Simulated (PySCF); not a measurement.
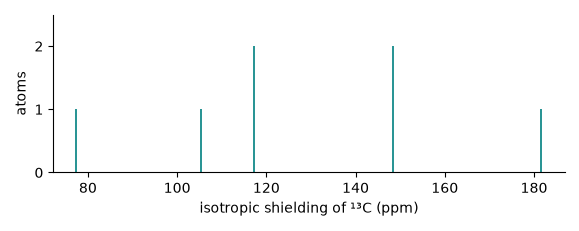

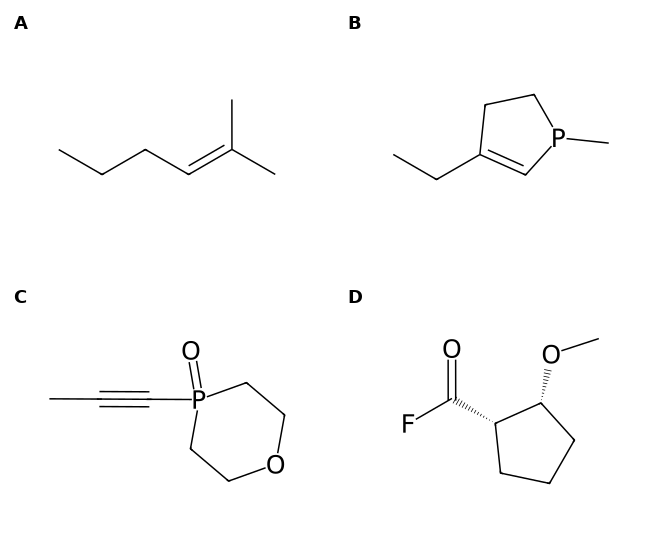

The sticks are computed shieldings of one of the molecules, for one fixed geometry (GFN2-xTB) with near-equal lines merged to their mean. Low shielding means a high chemical shift. Method: GIAO PBE0/pcSseg-1 NMR shielding, non-relativistic, gas phase (PySCF 2.14.0).

**Match the spectrum to a structure.**

C, `CC#CP1(=O)CCOCC1`. Its 7 C atoms give lines at 77.4, 105.3, 117.2 (2 atoms), 148.4 (2 atoms), 181.6 ppm.

The geometry is semi-empirical. Around P such bond lengths and angles can be off by a tenth of an ångström or more and by several degrees, and values that hang on the shape move with them.

Run times: 4 timed runs behind this (PBE0/pcSseg-1 NMR shielding; inputs of 21 atoms) needed 29 to 68 s of wall time each, on one thread of Arm Neoverse N1 or Arm Neoverse V2. The hosts were shared with other jobs.
